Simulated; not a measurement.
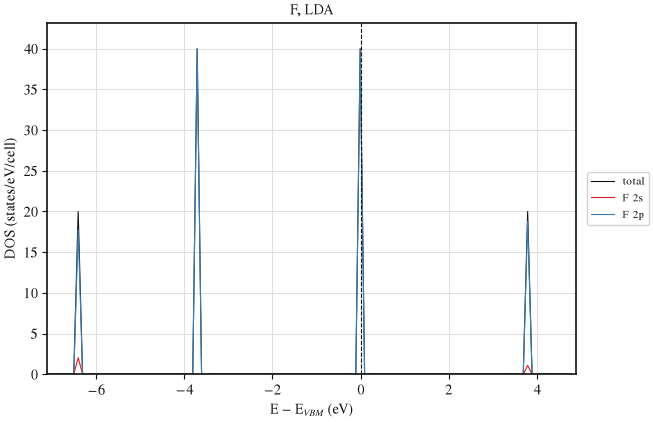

Describe the figure.

Density of states of F (molecule), 2 atoms in the cell, molecule type. Level of theory: DFT LDA, scalar-relativistic, plane waves, PAW, no spin polarisation, one k point, Γ, 420 eV cutoff, Gaussian smearing of 0.01 eV. Energies are counted from the top of the valence band. The partial curves are projected on Löwdin-orthogonalised atomic shells.

There is a gap; over the k points computed it is 3.78 eV. By projected weight, the top eV of the valence band is F 2p almost alone; the bottom eV of the conduction band is F 2p almost alone.

Cost: the LDA single point behind this (2 atoms in its input) took 3.9 s of wall time on 4 threads (processor not recorded). The program was a development build.
